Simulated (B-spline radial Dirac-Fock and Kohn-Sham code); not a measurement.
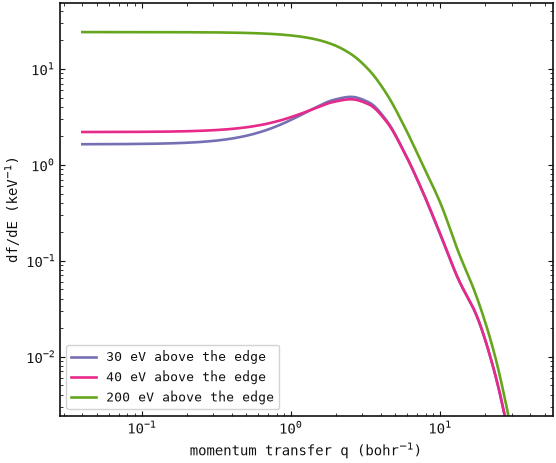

The generalised oscillator strength of one subshell against momentum transfer, at the energies in the key. It refers to neutral At, N7 (4f7/2) edge at 210.0 eV. Method: first Born approximation, a Dirac–Hartree–Slater potential with a Latter tail, continuum alone (no white lines) (computed with a radial B-spline solver).

Q: What is the optical limit 200 eV above the edge?

A: 24.1 keV⁻¹.
